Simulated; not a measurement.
Nudged elastic band of CH₆BClO

- system: CH₆BClO
- method: RKS PBE0-D4/6-31G*

It belongs to a series of runs on one base structure; here: band between the two ends. Figures and captions count atoms from 1; the log counts them from 0 in places.

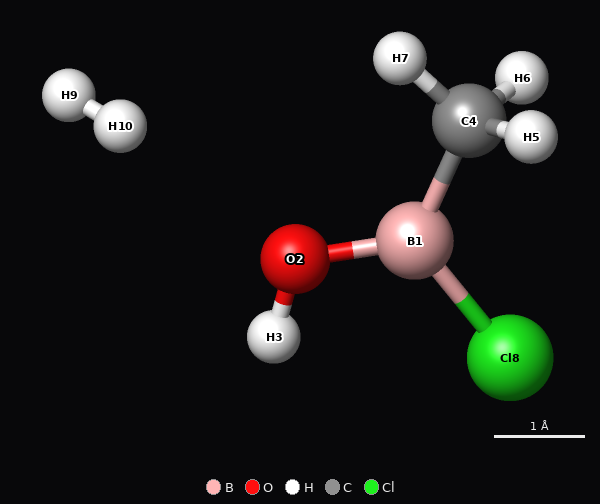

*The structure as given in the input (ball-and-stick view, seen at a tilt; atoms are numbered from 1 in the order of the input).*

Bond lengths as drawn: B–C 1.56 Å, B–Cl 1.79 Å, B–O 1.35 Å, C–H 1.09 to 1.10 Å, H–H 0.74 Å and H–O 0.97 Å.

### Input
```yaml
crystal:
  periodic: [false, false, false]
  atoms:
    - { symbol: B, position_ang: [0.008349, -0.550709, -0.12084] }
    - { symbol: O, position_ang: [-0.205579, 0.096146, 1.044938] }
    - { symbol: H, position_ang: [-1.075676, -0.091294, 1.423343] }
    - { symbol: C, position_ang: [1.345659, -0.387178, -0.907583] }
    - { symbol: H, position_ang: [1.833556, -1.359673, -1.047921] }
    - { symbol: H, position_ang: [1.154771, 0.006674, -1.913735] }
    - { symbol: H, position_ang: [2.039489, 0.284484, -0.392693] }
    - { symbol: Cl, position_ang: [-1.288097, -1.614391, -0.7554] }
    - { symbol: H, position_ang: [0.142218, 3.306504, 1.916002] }
    - { symbol: H, position_ang: [0.151311, 2.590136, 1.71369] }
basis:
  gaussian: { orbitals: "6-31G*" }
hamiltonian:
  xc: pbe0
  dispersion: d4
neb:
  order_check: false
  images: 5
  f_tol: 0.05
  max_iterations: 60
  final_atoms:
    - { symbol: B, position_ang: [0.05690513, 0.68239857, -0.12704045] }
    - { symbol: O, position_ang: [0.11869399, 0.45571871, 1.53930093] }
    - { symbol: H, position_ang: [0.04699232, -0.50426535, 1.6873642] }
    - { symbol: C, position_ang: [1.30455176, -0.10645612, -0.69698049] }
    - { symbol: H, position_ang: [1.27890741, -1.18352061, -0.48046809] }
    - { symbol: H, position_ang: [1.32388524, -0.0115712, -1.78872623] }
    - { symbol: H, position_ang: [2.25165034, 0.29906852, -0.32058315] }
    - { symbol: Cl, position_ang: [-1.59708775, -0.06847575, -0.5462693] }
    - { symbol: H, position_ang: [0.02503793, 1.88122772, -0.20113625] }
    - { symbol: H, position_ang: [-0.70353537, 0.8365745, 1.89433981] }
  initial_path:
    images:
      - { positions_ang: [[0.008349, -0.550709, -0.12084], [-0.205579, 0.096146, 1.044938], [-1.075676, -0.091294, 1.423343], [1.345659, -0.387178, -0.907583], [1.833556, -1.359673, -1.047921], [1.154771, 0.006674, -1.913735], [2.039489, 0.284484, -0.392693], [-1.288097, -1.614391, -0.7554], [0.142218, 3.306504, 1.916002], [0.151311, 2.590136, 1.71369]] }
      - { positions_ang: [[0.01204144, -0.38226391, -0.06359294], [-0.13078768, 0.16023618, 1.28961166], [-1.00566046, -0.05885973, 1.67440087], [1.36408743, -0.28780272, -0.85670358], [1.82656429, -1.27964804, -0.94164099], [1.17815269, 0.07516318, -1.87870804], [2.06806189, 0.39294297, -0.35744284], [-1.38738499, -1.19204609, -0.78311506], [0.08607026, 2.68144286, 1.35871181], [0.09485613, 2.17153429, 1.51828011]] }
      - { positions_ang: [[0.01573388, -0.21381881, -0.00634587], [-0.05599636, 0.22432636, 1.53428531], [-0.93564492, -0.02642545, 1.92545873], [1.38251585, -0.18842743, -0.80582416], [1.81957258, -1.19962309, -0.83536098], [1.20153438, 0.14365237, -1.84368107], [2.09663478, 0.50140193, -0.32219267], [-1.48667297, -0.76970118, -0.81083013], [0.02992252, 2.05638172, 0.80142162], [0.03840125, 1.75293258, 1.32287022]] }
      - { positions_ang: [[0.01942632, -0.04537372, 0.05090119], [0.01879497, 0.28841654, 1.77895897], [-0.86562938, 0.00600882, 2.1765166], [1.40094428, -0.08905215, -0.75494474], [1.81258087, -1.11959813, -0.72908097], [1.22491607, 0.21214155, -1.80865411], [2.12520768, 0.6098609, -0.28694251], [-1.58596096, -0.34735627, -0.83854519], [-0.02622522, 1.43132058, 0.24413143], [-0.01805362, 1.33433088, 1.12746033]] }
      - { positions_ang: [[0.03191926, 0.19721705, -0.00841269], [0.05209464, 0.34418393, 1.69907295], [-0.56142215, -0.16408257, 2.0134658], [1.36881344, -0.09485348, -0.73562332], [1.63468972, -1.14090563, -0.64621001], [1.25790579, 0.13757064, -1.80201148], [2.16735523, 0.50626344, -0.29815605], [-1.58966989, -0.2543961, -0.74111989], [-0.0091375, 1.58128963, 0.09570887], [-0.24654754, 1.16841208, 1.38308683]] }
      - { positions_ang: [[0.0444122, 0.43980781, -0.06772657], [0.08539432, 0.39995132, 1.61918694], [-0.25721491, -0.33417396, 1.850415], [1.3366826, -0.1006548, -0.71630191], [1.45679857, -1.16221312, -0.56333905], [1.29089552, 0.06299972, -1.79536886], [2.20950279, 0.40266598, -0.3093696], [-1.59337882, -0.16143592, -0.6436946], [0.00795021, 1.73125867, -0.05271369], [-0.47504146, 1.00249329, 1.63871332]] }
      - { positions_ang: [[0.05690513, 0.68239857, -0.12704045], [0.11869399, 0.45571871, 1.53930093], [0.04699232, -0.50426535, 1.6873642], [1.30455176, -0.10645612, -0.69698049], [1.27890741, -1.18352061, -0.48046809], [1.32388524, -0.0115712, -1.78872623], [2.25165034, 0.29906852, -0.32058315], [-1.59708775, -0.06847575, -0.5462693], [0.02503793, 1.88122772, -0.20113625], [-0.70353537, 0.8365745, 1.89433981]] }
```

Launched with:
```bash
dft run input.yaml --threads 1 --pin off --max-ram 2048MiB --backend cpu --events-out ev --progress --plain --runs-dir out
```

### Log
```
Engine: dft, x86_64-unknown-linux-gnu
Functional definition: PBE0
  parameter a = 0.25
  parameter kappa = 0.804
  parameter beta = 0.06672455060314922
  exchange = (1 - a)*pbe_x(kappa = kappa, mu = beta*pi^2/3) + a*exact_x
  correlation = pbe_c(beta = beta)
868 factors; integrals over basis functions are off by at most 3.8e-4 eV
mean field evaluation 1: about -16368.5600 eV, gradient 5.2e1 eV
mean field evaluation 2: about -16364.7974 eV, gradient 6.8e1 eV
mean field evaluation 4: about -16373.7285 eV, gradient 1.6e0 eV
mean field evaluation 8: about -16373.7450 eV, gradient 1.1e-1 eV
mean field -16373.74502693 eV, -601.7240312166 hartree, gradient 4.7e-5 eV, S^2 0.000000; 0 other end points of the search recorded, 0 dependent functions left out
the calculation of the forces begins
reference -16373.74504714 eV, -601.7240319595 hartree; 21, 21 occupied and 55, 55 virtual orbitals, 868 factors
868 factors; integrals over basis functions are off by at most 4.8e-4 eV
mean field evaluation 16: about -16368.1413 eV, gradient 4.7e1 eV
mean field -16372.89233989 eV, -601.6926955460 hartree, gradient 3.5e-5 eV, S^2 0.000000; 0 other end points of the search recorded, 0 dependent functions left out
[... from here on the field's lines of each further geometry are left out, up to the last ...]
NEB iter   1: max|band force component| = 1.616e1 eV/Å  barrier→ = 3.4666 eV  barrier← = 2.6311 eV  Δτ_max = 0.1967 Å  (176 SCF iters)
NEB iter   2: max|band force component| = 2.792e0 eV/Å  barrier→ = 2.7770 eV  barrier← = 1.9414 eV  Δτ_max = 0.2000 Å  (139 SCF iters)
NEB iter   3: max|band force component| = 3.098e0 eV/Å  barrier→ = 2.2698 eV  barrier← = 1.4343 eV  Δτ_max = 0.1005 Å  (148 SCF iters)
NEB iter   4: max|band force component| = 2.235e0 eV/Å  barrier→ = 1.6556 eV  barrier← = 0.8200 eV  Δτ_max = 0.1006 Å  (139 SCF iters)
NEB iter   5: max|band force component| = 1.350e0 eV/Å  barrier→ = 1.3062 eV  barrier← = 0.4706 eV  Δτ_max = 0.2000 Å  (142 SCF iters)
NEB iter   6: max|band force component| = 7.500e-1 eV/Å  barrier→ = 1.3141 eV  barrier← = 0.4785 eV  Δτ_max = 0.1794 Å  (138 SCF iters)
NEB iter   7: max|band force component| = 9.516e-1 eV/Å  barrier→ = 1.2338 eV  barrier← = 0.3982 eV  Δτ_max = 0.0888 Å  (136 SCF iters)
NEB iter   8: max|band force component| = 5.882e-1 eV/Å  barrier→ = 1.1561 eV  barrier← = 0.3205 eV  Δτ_max = 0.0887 Å  (135 SCF iters)
NEB iter   9: max|band force component| = 7.297e-1 eV/Å  barrier→ = 1.1325 eV  barrier← = 0.2969 eV  CI = image 4  Δτ_max = 0.1766 Å  (140 SCF iters)
NEB iter  10: max|band force component| = 2.352e0 eV/Å  barrier→ = 1.4014 eV  barrier← = 0.5658 eV  CI = image 4  Δτ_max = 0.0888 Å  (137 SCF iters)
NEB iter  11: max|band force component| = 2.375e0 eV/Å  barrier→ = 1.5093 eV  barrier← = 0.6738 eV  CI = image 4  Δτ_max = 0.1783 Å  (137 SCF iters)
NEB iter  12: max|band force component| = 2.621e0 eV/Å  barrier→ = 1.6286 eV  barrier← = 0.7930 eV  CI = image 4  Δτ_max = 0.1998 Å  (139 SCF iters)
NEB iter  13: max|band force component| = 2.619e0 eV/Å  barrier→ = 1.7731 eV  barrier← = 0.9375 eV  CI = image 4  Δτ_max = 0.2000 Å  (138 SCF iters)
NEB iter  14: max|band force component| = 2.180e0 eV/Å  barrier→ = 1.8567 eV  barrier← = 1.0211 eV  CI = image 4  Δτ_max = 0.2000 Å  (136 SCF iters)
NEB iter  15: max|band force component| = 1.597e0 eV/Å  barrier→ = 1.9854 eV  barrier← = 1.1498 eV  CI = image 4  Δτ_max = 0.2000 Å  (134 SCF iters)
NEB iter  16: max|band force component| = 6.288e-1 eV/Å  barrier→ = 2.1459 eV  barrier← = 1.3103 eV  CI = image 4  Δτ_max = 0.1564 Å  (135 SCF iters)
NEB iter  17: max|band force component| = 7.372e-1 eV/Å  barrier→ = 2.0822 eV  barrier← = 1.2467 eV  CI = image 4  Δτ_max = 0.0437 Å  (134 SCF iters)
NEB iter  18: max|band force component| = 3.997e-1 eV/Å  barrier→ = 2.0470 eV  barrier← = 1.2114 eV  CI = image 4  Δτ_max = 0.1138 Å  (126 SCF iters)
NEB iter  19: max|band force component| = 1.322e-1 eV/Å  barrier→ = 2.0155 eV  barrier← = 1.1800 eV  CI = image 4  Δτ_max = 0.1989 Å  (125 SCF iters)
NEB iter  20: max|band force component| = 3.026e-1 eV/Å  barrier→ = 1.9948 eV  barrier← = 1.1592 eV  CI = image 4  Δτ_max = 0.0997 Å  (129 SCF iters)
NEB iter  21: max|band force component| = 2.823e-1 eV/Å  barrier→ = 1.9839 eV  barrier← = 1.1483 eV  CI = image 4  Δτ_max = 0.0998 Å  (129 SCF iters)
NEB iter  22: max|band force component| = 3.295e-1 eV/Å  barrier→ = 1.9789 eV  barrier← = 1.1433 eV  CI = image 4  Δτ_max = 0.0500 Å  (136 SCF iters)
NEB iter  23: max|band force component| = 9.285e-2 eV/Å  barrier→ = 1.9780 eV  barrier← = 1.1424 eV  CI = image 4  Δτ_max = 0.0330 Å  (130 SCF iters)
the calculation of the forces begins
reference -16372.84173259 eV, -601.6908357620 hartree; 21, 21 occupied and 55, 55 virtual orbitals, 868 factors
868 factors; integrals over basis functions are off by at most 5.7e-4 eV
mean field evaluation 960: about -16371.7348 eV, gradient 7.3e-2 eV
mean field -16371.75030701 eV, -601.6507266116 hartree, gradient 1.1e-5 eV, S^2 0.000000; 1 other end points of the search recorded, 0 dependent functions left out
the calculation of the forces begins
reference -16371.75032422 eV, -601.6507272442 hartree; 21, 21 occupied and 55, 55 virtual orbitals, 868 factors
NEB iter  24: max|band force component| = 2.305e-2 eV/Å  barrier→ = 1.9777 eV  barrier← = 1.1421 eV  CI = image 4  Δτ_max = 0.0000 Å  (259 SCF iters)
```

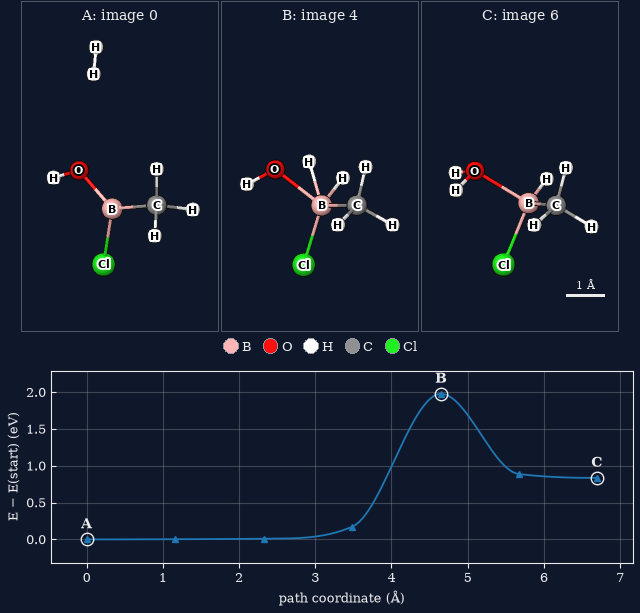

*Images of the last band (counted from 0; ball-and-stick, seen at a tilt) above the energy along the path; the line is a cubic interpolation that uses the forces.*

The highest image is number 4, 1.978 eV above the start and 1.142 eV above the end (the climbing image); the end lies 0.836 eV above the start. The path is 6.69 Å long. The band converged in 24 iterations.

```
Total energy: -16371.89421368 eV, -601.6560150844 hartree
Atom 0 at     0.025597     0.290794     0.061787 Å, force     0.015084     0.021334     0.007494 eV/Å
Atom 1 at     0.123308     0.140107     1.613789 Å, force    -0.008745     0.009742     0.000140 eV/Å
Atom 2 at    -0.739967    -0.152859     1.948121 Å, force     0.003031    -0.007715     0.003020 eV/Å
Atom 3 at     1.360880    -0.060744    -0.684354 Å, force    -0.002868     0.002979    -0.000553 eV/Å
Atom 4 at     1.520658    -1.145289    -0.646922 Å, force    -0.002363    -0.006268    -0.000003 eV/Å
Atom 5 at     1.331303     0.234773    -1.737890 Å, force    -0.005033     0.000773    -0.003703 eV/Å
Atom 6 at     2.227928     0.419086    -0.217087 Å, force    -0.003325     0.002932     0.006462 eV/Å
Atom 7 at    -1.551048    -0.356547    -0.565216 Å, force    -0.004563    -0.003932    -0.003675 eV/Å
Atom 8 at    -0.125607     1.637145     0.113792 Å, force     0.004753    -0.009850    -0.002229 eV/Å
Atom 9 at    -0.067052     1.274232     1.073781 Å, force     0.004029    -0.009996    -0.006953 eV/Å
Dipole moment:     0.045619     0.217339     0.339805 e Å
this run last wrote the band of iteration 24 to [file]
```

### The last band as extended XYZ (Å, eV, eV/Å)
```
10
Properties=species:S:1:pos:R:3:forces:R:3 image=0 energy=-16373.87189
B     0.0083   -0.5507   -0.1208   -0.0098  -0.0057   0.0087
O    -0.2056    0.0961    1.0449   -0.0057  -0.0142  -0.0215
H    -1.0757   -0.0913    1.4233    0.0005   0.0012   0.0005
C     1.3457   -0.3872   -0.9076    0.0147   0.0061  -0.0074
H     1.8336   -1.3597   -1.0479   -0.0082   0.0203   0.0017
H     1.1548    0.0067   -1.9137    0.0075  -0.0081   0.0210
H     2.0395    0.2845   -0.3927   -0.0177  -0.0175  -0.0162
Cl   -1.2881   -1.6144   -0.7554    0.0182   0.0185   0.0133
H     0.1422    3.3065    1.9160    0.0009  -0.0037  -0.0002
H     0.1513    2.5901    1.7137   -0.0003   0.0032   0.0001
10
Properties=species:S:1:pos:R:3:forces:R:3 image=1 energy=-16373.86960
B     0.0196   -0.5194   -0.0048    0.0077   0.0028   0.0015
O    -0.0791   -0.1760    1.2969    0.0035   0.0038   0.0039
H    -0.9580   -0.3438    1.6639   -0.0040  -0.0003  -0.0056
C     1.3504   -0.3260   -0.7962   -0.0092  -0.0019  -0.0010
H     1.7033   -1.2829   -1.1986    0.0016   0.0004  -0.0027
H     1.1921    0.3294   -1.6609    0.0033  -0.0008   0.0013
H     2.1363    0.1034   -0.1688    0.0013  -0.0001   0.0000
Cl   -1.4220   -1.2056   -0.8172   -0.0039  -0.0047   0.0004
H     0.0584    3.2201    1.2838    0.0009  -0.0011   0.0025
H     0.1051    2.4815    1.3618   -0.0011   0.0019  -0.0002
10
Properties=species:S:1:pos:R:3:forces:R:3 image=2 energy=-16373.86273
B     0.0582   -0.4349    0.1485   -0.0026   0.0007  -0.0047
O     0.0552   -0.3434    1.4949   -0.0014   0.0046   0.0031
H    -0.8282   -0.4516    1.8735    0.0028  -0.0052  -0.0013
C     1.3765   -0.2891   -0.6732   -0.0018  -0.0040   0.0015
H     1.5976   -1.2201   -1.2092    0.0007  -0.0015  -0.0060
H     1.2748    0.4884   -1.4390   -0.0007   0.0002   0.0031
H     2.2284   -0.0454   -0.0324    0.0008  -0.0047   0.0019
Cl   -1.4983   -0.7315   -0.6889    0.0031  -0.0070  -0.0002
H    -0.1622    2.9216    0.4983   -0.0008   0.0108   0.0035
H     0.0040    2.3865    0.9873    0.0000   0.0062  -0.0009
10
Properties=species:S:1:pos:R:3:forces:R:3 image=3 energy=-16373.69839
B     0.0617   -0.2164    0.2081    0.0307  -0.2490   0.0437
O     0.1265   -0.2003    1.5605    0.0030  -0.1468  -0.0089
H    -0.7457   -0.2611    1.9728   -0.0048  -0.0566   0.0030
C     1.3638   -0.1731   -0.6516   -0.0071  -0.0319   0.0140
H     1.6983   -1.2107   -0.7805    0.0695  -0.0332  -0.0517
H     1.2213    0.2424   -1.6530   -0.0510   0.0074   0.0319
H     2.1707    0.3670   -0.1468   -0.0209  -0.0193   0.0306
Cl   -1.5391   -0.4268   -0.5694   -0.0015  -0.0277  -0.0024
H    -0.1833    2.2071    0.1650   -0.0227   0.2537   0.0289
H    -0.0681    1.9525    0.8547    0.0048   0.3034  -0.0891
10
Properties=species:S:1:pos:R:3:forces:R:3 image=4 energy=-16371.89420
B     0.0256    0.2908    0.0618    0.0151   0.0213   0.0075
O     0.1233    0.1401    1.6138   -0.0087   0.0097   0.0001
H    -0.7400   -0.1529    1.9481    0.0030  -0.0077   0.0030
C     1.3609   -0.0607   -0.6844   -0.0029   0.0030  -0.0006
H     1.5207   -1.1453   -0.6469   -0.0024  -0.0063   0.0000
H     1.3313    0.2348   -1.7379   -0.0050   0.0008  -0.0037
H     2.2279    0.4191   -0.2171   -0.0033   0.0029   0.0065
Cl   -1.5510   -0.3565   -0.5652   -0.0046  -0.0039  -0.0037
H    -0.1256    1.6371    0.1138    0.0048  -0.0098  -0.0022
H    -0.0671    1.2742    1.0738    0.0040  -0.0100  -0.0070
10
Properties=species:S:1:pos:R:3:forces:R:3 image=5 energy=-16372.98463
B     0.0348    0.5328   -0.1315    0.0043   0.0418  -0.0201
O     0.1042    0.3077    1.5640   -0.0060   0.0313  -0.0151
H    -0.5982   -0.3344    1.7760    0.0228  -0.0308  -0.0299
C     1.3556   -0.0839   -0.7314    0.0083  -0.0127  -0.0129
H     1.4300   -1.1709   -0.6107   -0.0158  -0.0038   0.0166
H     1.3901    0.1274   -1.8071    0.0105  -0.0250  -0.0106
H     2.2480    0.3732   -0.2859   -0.0002  -0.0007  -0.0096
Cl   -1.5393   -0.3629   -0.5442    0.0049  -0.0074   0.0020
H    -0.1173    1.7287   -0.1716   -0.0015   0.0181  -0.0657
H    -0.2019    1.1631    1.9023   -0.0273  -0.0108   0.1453
10
Properties=species:S:1:pos:R:3:forces:R:3 image=6 energy=-16373.03631
B     0.0569    0.6824   -0.1270    0.0037   0.0051   0.0048
O     0.1187    0.4557    1.5393   -0.0094  -0.0081   0.0077
H     0.0470   -0.5043    1.6874   -0.0003   0.0108   0.0008
C     1.3046   -0.1065   -0.6970   -0.0003  -0.0003  -0.0080
H     1.2789   -1.1835   -0.4805    0.0000  -0.0010   0.0014
H     1.3239   -0.0116   -1.7887    0.0010  -0.0004   0.0007
H     2.2517    0.2991   -0.3206   -0.0007  -0.0004   0.0010
Cl   -1.5971   -0.0685   -0.5463    0.0007   0.0010  -0.0015
H     0.0250    1.8812   -0.2011   -0.0031  -0.0006  -0.0052
H    -0.7035    0.8366    1.8943    0.0084  -0.0060  -0.0016
```

### Results in brief

- outcome: converged
- highest image above the start: 1.978 eV
- highest image above the end: 1.142 eV
- hardware: 1 thread of Intel Xeon (Granite Rapids), 32 GiB of memory available, shared host
- wall time: 3.6 min
- peak memory: 0.17 GiB

Whether the highest image is a saddle point, and of what order, was not checked.
